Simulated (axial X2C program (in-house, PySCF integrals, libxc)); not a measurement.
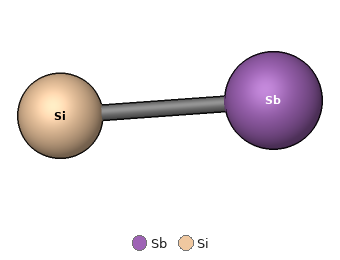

The molecule at the reference distance of 2.526 Å.

## SbSi⁺: relativistic diatomic calculation

System: SbSi⁺, single determinant with Ω = 2 (not the lowest found). The distance is the PBE0 minimum at charge 1.
Method: expectation values, HF and Kohn-Sham, two-component X2C with atomic mean-field Coulomb and Gaunt terms, Sb dyall-cv3z, Si dyall-v3z (cores contracted) (axial X2C program (in-house, PySCF integrals, libxc)).

Results in brief:

- outcome: converged; the levels of theory disagree widely
- hardware: 1 thread of Arm Neoverse V1, 24 GiB of memory available, shared host
- wall time: 3.4 s
- peak memory: 0.32 GiB

Input:
```
{"zs": [51, 14], "q": 1, "bas": ["dyall-cv3z", "dyall-v3z"], "r0": 2.56, "levels": ["PBE0", "HF", "PBE50", "PBE", "BP86"], "nst": 3}
```

The line is the task of a batch: nuclear charges, charge, bases, the levels to run, a first guess of the distance and further settings. This report covers the levels named above. The log is that of the reference distance.

The run was one of a batch that the task file lists, launched with:
```bash
python <driver script> task.json out
```

The program's output:
```
two-component X2C + atomic mean field  PBE0
basis functions 170  fitting functions 949  grid points 5081
iter        total energy     max residual
   1      -6767.002474534     9.23e-01
   2      -6767.366471867     6.34e-03
   3      -6767.366269369     9.92e-03
   4      -6767.367015815     2.43e-03
   5      -6767.367172974     1.37e-03
   6      -6767.367238368     1.82e-04
   7      -6767.367243602     1.34e-04
   8      -6767.367248079     1.37e-04
   9      -6767.367263482     7.15e-05
  10      -6767.367267793     2.18e-05
  11      -6767.367267828     8.28e-06
  12      -6767.367267851     3.93e-06
  13      -6767.367267853     1.74e-06
converged
one-electron -9577.71258347  Coulomb 2856.80485311  exact exchange -47.32795786  xc functional -144.89679775  nuclear repulsion 149.57740641  atomic mean-field constant -3.81218830
```

Expectation values by level of theory:

```csv
quantity,PBE0,HF,PBE50,PBE,BP86
effective field for an electron dipole moment (GV/cm),−1.19,3.66,2.13,−3.18,−2.62
field gradient at the first nucleus (a.u.),−0.0204,−3.66,−2.18,1.01,0.782
field gradient at the second nucleus (a.u.),−0.646,−0.743,−0.961,−0.416,−0.465
"A∥/gI, first nucleus (MHz)",273,438,389,298,299
"A∥/gI, second nucleus (MHz)",105,105,88.3,119,125
```

Each column comes from one determinant with 2 or more unpaired spinors, which can mix states, in a basis with contracted cores. The levels disagree widely: the effective field runs from −3.18 to 3.66 GV/cm, the field gradient at the first nucleus runs from −3.66 to 1.01 a.u. and the field gradient at the second nucleus runs from −0.961 to −0.416 a.u. They may not all have settled in the same state, and these values aren't reliable properties of the molecule.

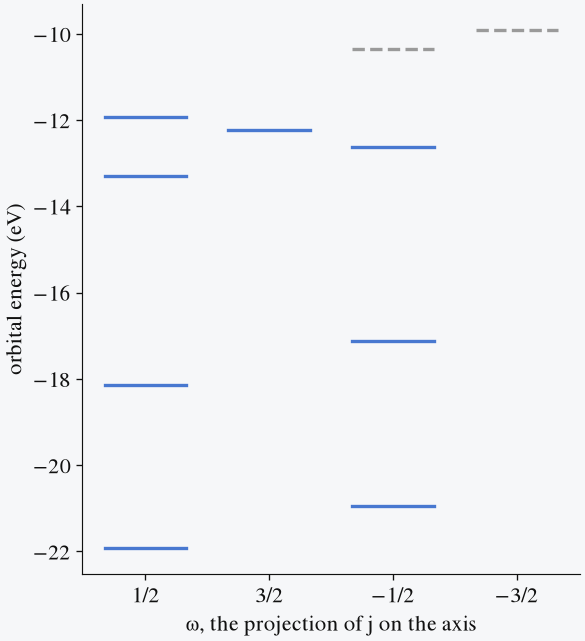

Orbital energies (PBE0) near the frontier at 2.53 Å, filled (solid) and empty (dashed). The highest filled spinor (1/2; 66 % Sb p, 29 % Si p) lies at −11.93 eV, the lowest empty one (−1/2; 45 % Si p, 44 % Sb p) at −10.35 eV.
